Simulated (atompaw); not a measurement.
## Fe: pseudopotential generation

- system: iron (Fe, Z = 26), core [Ne] 3s2, reference valence 3p6 3d6 4s2 4p0, valence charge 14.
- method: PAW (atompaw) potential, PBEsol, scalar-relativistic, made with atompaw 4.2.0.5

**The input**
```
Fe 26
GGA-PBESOL scalarrelativistic loggrid 1500 logderivrange -6 5 276
4 4 3 0 0 0
4 1 0
3 2 6
0 0 0
c
c
c
v
c
v
v
v
2
1.85 1.06 1.70 1.20
y
0.05
n
n
y
1.3
n
custom polynom vanderbiltortho sinc
3 1 troulliermartins
1.85
1.85
0.95
1.85
1.55
1.85
```

The lines that ask for output files, and the closing END, are left off the end of the input.

Hardware: 1 CPU thread, shared host.

Run as:
```bash
atompaw < Fe.input > Fe.log
```

**Output**
```
 Completed calculations for Fe (AE)

 Exchange-correlation type: GGA, Perdew-Burke-Ernzerhof modified (PBEsol)

 Radial integration grid is logarithmic
 r0 =   3.1899155E-04 h =   8.2937802E-03   n =      1500 rmax =   8.0000000E+01

 Scalar relativistic calculation

 AEatom converged in  44 iterations
   nz     =  26.00
   delta  =       1.781890641335E-15

 All Electron Orbital energies:
  n  l      occupancy      energy
  1  0      2.0000000E+00 -5.1388001E+02
  2  0      2.0000000E+00 -6.0183710E+01
  3  0      2.0000000E+00 -6.8916996E+00
  4  0      2.0000000E+00 -3.9034238E-01
  2  1      6.0000000E+00 -5.1301643E+01
  3  1      6.0000000E+00 -4.4043533E+00
  4  1      0.0000000E+00 -9.5499079E-02
  3  2      6.0000000E+00 -5.5340314E-01

 Total energy
   Total                    :    -2542.52516124631211

 ---
 Completed calculations for Fe (SC)

 Exchange-correlation type: GGA, Perdew-Burke-Ernzerhof modified (PBEsol)

 Radial integration grid is logarithmic
 r0 =   3.1899155E-04 h =   8.2937802E-03   n =      1500 rmax =   8.0000000E+01

 Scalar relativistic calculation

 SCatom converged in   4 iterations
   nz     =  26.00
   delta  =       5.132972938802E-17

 Valence Electron Orbital energies:
  n  l      occupancy      energy
   4  0      2.0000000E+00 -3.9034238E-01
   3  1      6.0000000E+00 -4.4043533E+00
   4  1      0.0000000E+00 -9.5499079E-02
   3  2      6.0000000E+00 -5.5340314E-01

 Total energy
   Total                    :    -2542.52516125002330
   Valence                  :     -262.12107680159033

 PAW parameters:
       lmax =            2
         rc =    1.8524002028615802
        irc =         1046
   rc_shape =    1.0625492254148543
    rc_vloc =    1.7049393042408409
    rc_core =    1.2033541374284615
   Vloc: Norm-conserving Troullier-Martins with l= 3;e=   1.0000E+00
   Projector type: polynomial pseudization + Vanderbilt ortho.
   Sinc^2 compensation charge shape zeroed at   1.0625E+00

 Number of basis functions     6
 No.   n  nodes  l      Energy         Cp coeff         Occ
  1    4    3    0   -0.3903424E+00  0.1153468E+04  0.2000000E+01
  2  999    4    0    0.5000000E-01  0.2911024E+03  0.0000000E+00
  3    3    1    1   -0.4404353E+01 -0.3758569E+00  0.6000000E+01
  4    4    2    1   -0.9549908E-01  0.2580318E+02  0.0000000E+00
  5    3    0    2   -0.5534031E+00  0.6630736E+00  0.6000000E+01
  6  999    1    2    0.1300000E+01  0.3581231E+01  0.0000000E+00

 Eigenvalues of overlap operator (in the basis of projectors):
    1        5.49298554E-01
    2        2.09599525E+00
    3        1.01450552E+01
    4        2.82909568E+02
    5        6.35142838E+03
    6        1.12067714E+04

 Orbital leakage outside PAW augmentation regions
   orb  is_core?  %out_of_sphere
   1 0    T          -0.00
   2 0    T           0.00
   3 0    T           0.55
   4 0    F          85.52
   2 1    T           0.00
   3 1    F           1.40
   4 1    F          95.78
   3 2    F          12.98

 Summary of PAW energies
   Total valence energy     :   -262.12107811758432
   Smooth energy            :    135.72065997448271
   One center               :   -397.84173809206703
   Smooth kinetic           :     69.65410703235342
   Vloc energy              :     11.46714902171083
   Smooth exch-corr         :    -17.51381243904040
   One-center xc            :    -91.14906366417530
```

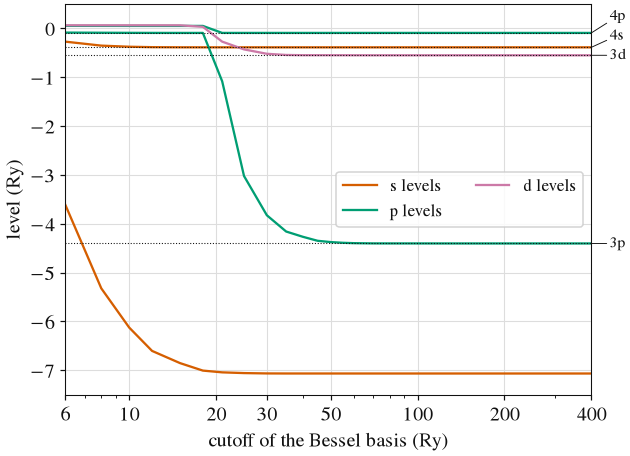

*The pseudo-atom Hamiltonian at the reference potential is diagonalised in spherical Bessel functions (20 bohr box) up to the cutoff. Curves: the lowest levels of each channel that holds a bound state. Dotted lines: the all-electron valence levels.*

- Ghost states: ghost state below the valence levels: s at -96.1 eV. A ghost is a state of the pseudo-atom that lies below a valence level of its channel, or is bound in a channel without one, and matches no all-electron valence level; bound levels above the valence ones can be real empty states. The s ghost lies close to the 3s core level of the all-electron atom (-6.89 Ry), so the potential binds a state that should have stayed in the core. In Ry: s -7.07.
- All-electron valence levels: 4s: -0.39 Ry; 3p: -4.4 Ry; 4p: -0.10 Ry; 3d: -0.55 Ry.
- Onset of the ghost: the lowest s curve lies clearly below the lowest valence level of its channel already at the lowest cutoff, 6 Ry, and ends at -7.07 Ry.

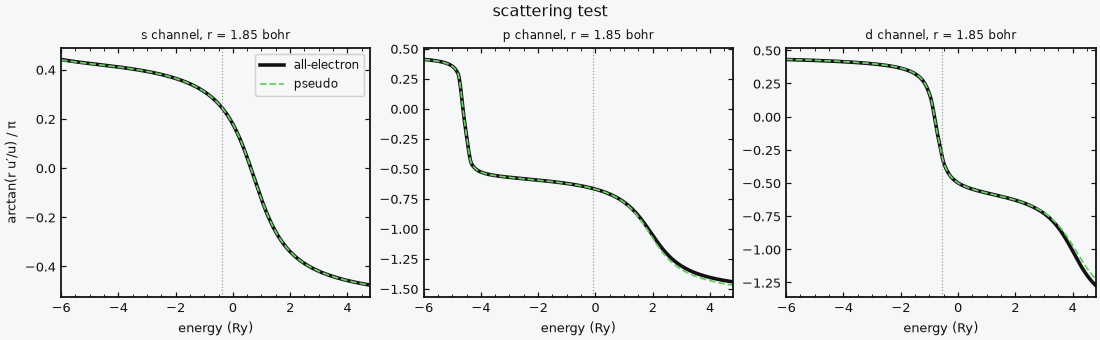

*Unwrapped phase arctan(r u′/u) in units of π against energy, all-electron (solid) and pseudo (dashed); the pseudo phase is matched to the all-electron one at the reference energy. Here u = r R(r). The dotted line marks the reference energy of the channel.*

- Ghost states: the plot shows none: the two phases stay within 0.17 rad of each other in all channels drawn. The separate test gives: ghost state below the valence levels: s at -96.1 eV. The bound ghosts lie below the range of the plot.
- First channel to depart above its reference energy: the p channel: its phase error passes 0.05 rad 1.8 Ry above its reference energy, against 4.0 Ry for d.
- Range over which the phases agree within 0.05 rad: s: over the whole range drawn; p: up to about 1.7 Ry; d: up to about 3.4 Ry.
- Poles, where the radial function vanishes at the test radius: s: all-electron at no energy in the range, pseudo at no energy in the range; p: all-electron at -4.2 Ry, pseudo at -4.2 Ry; d: all-electron at 0.0 Ry, pseudo at 0.0 Ry.

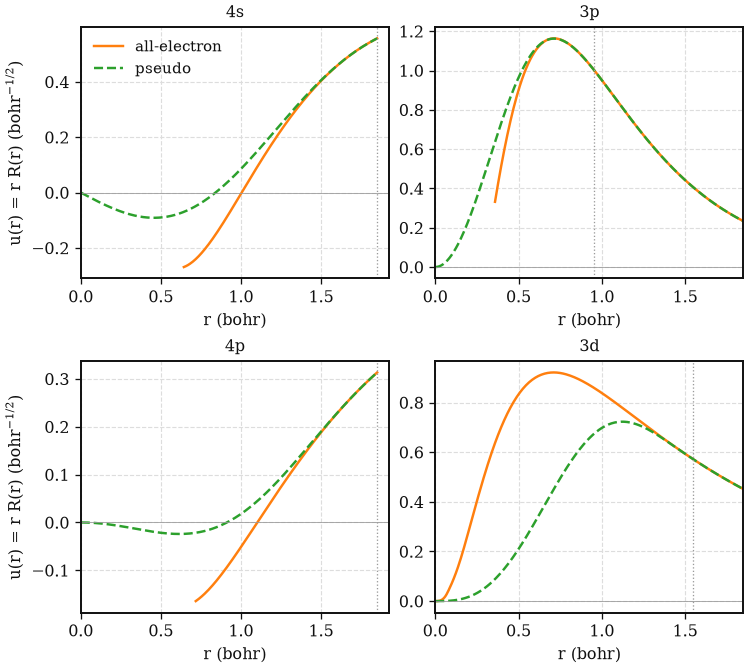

*All-electron valence functions (solid) with their pseudo partners (dashed). Dotted lines mark the matching radii. The innermost oscillations of some all-electron curves aren't drawn.*

Pseudo-waves: 4s has a node at about 0.8 bohr; 3p has no node; 4p has a node at about 0.9 bohr; 3d has no node. A node in 4p is allowed, since a lower shell of the same l is also in the valence. The node in 4s is a flaw: the lowest valence state of a channel should be nodeless.

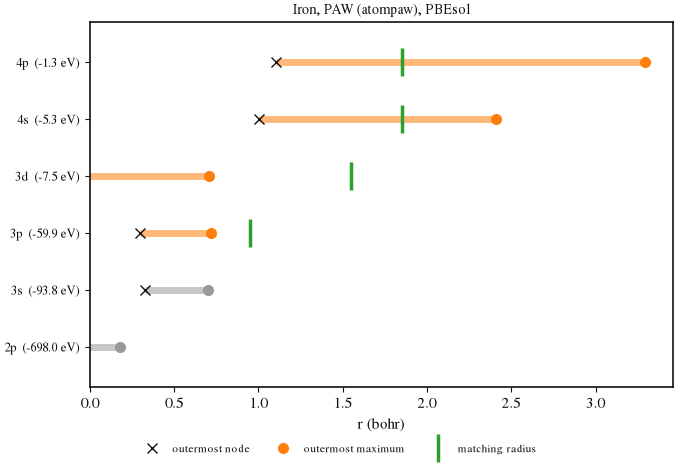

*Outer shells of the all-electron reference atom: each bar runs from the outermost node (or the nucleus) to the outermost maximum of u(r); the tick is the radius chosen for the pseudo-wave. Shells without a tick have no pseudo-wave of their own. Levels, nodes and maxima are from ld1.x, scalar-relativistic.*

- Radii against the shells: 3p: 0.95 bohr, outside the maximum; 3d: 1.55 bohr, outside the maximum; 4s: 1.85 bohr, between node and maximum; 4p: 1.85 bohr, between node and maximum.

**Summary**

- outcome: generated, with a ghost state
- cutoffs needed: 70 Ry and 140 Ry (the cutoffs, on a coarse ladder, from which the occupation-weighted sum of valence levels, in a spherical-Bessel basis at the reference potential, stays within 10 and 1 mRy of its value at 400 Ry); ghost states and empty shells don't enter this sum
- ghost test: ghost state below the valence levels: s at -96.1 eV (spherical-Bessel basis up to 400 Ry, 20 bohr box)
- lowest eigenvalue of the overlap operator S in a Bessel basis (separate test): 0.5 (p channel)
- overlap eigenvalues printed by atompaw (projector basis): 0.549, 2.1, 10.1, 283, 6.35e+03, 1.12e+04
- share of each valence orbital outside the PAW sphere: 4s 86 %, 3p 1 %, 4p 96 %, 3d 13 %
- range over which the phases arctan(r u′/u) at the test radius agree within 0.05 rad (a looser test near the poles than one of phase shifts): s: over the whole range computed; p: up to about 1.7 Ry; d: up to about 3.4 Ry
- valence energy, all-electron and PAW: −262.1211 and −262.1211 Ry
- wall time: 5.2 s

**Notes**

The potential has a bound ghost state, so it can't be used as it stands.
